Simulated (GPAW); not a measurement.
# Eigenchannels: W chain with one Li atom in line

The transmission of a W chain with one Li atom in line is taken apart here into eigenchannels, independent ways through the junction (PBE in GPAW, DZP basis). They are numbered by size at each energy, so that one number can stand for different waves at different energies. Spin–orbit coupling is left out. Both spins are treated alike.

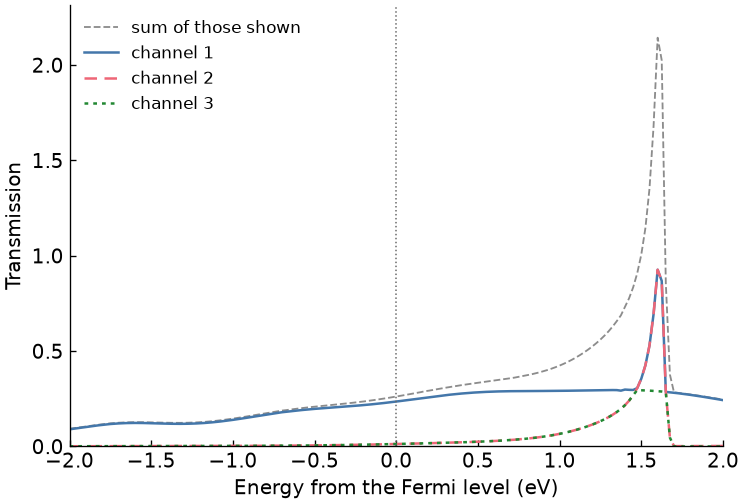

At the Fermi level channel 1, channel 2 and channel 3 pass 0.24, 0.01 and 0.01 of an electron wave for each spin; at low temperature one of them carries about 90 % of the current. In this window channel 2 passes more than a tenth only between 1.18 and 1.65 eV. The leads are straight, evenly spaced chains, which a free chain of such atoms needn't be.

Unless a measurement is named, the values are calculated.

Cost of the run (GPAW, transmission, PBE, LCAO, LiW16, 17 atoms, k-mesh 1×1×2, basis dzp, transverse mesh 1×1): 3.7 min of wall time on 1 thread of Arm Neoverse V2, shared host.
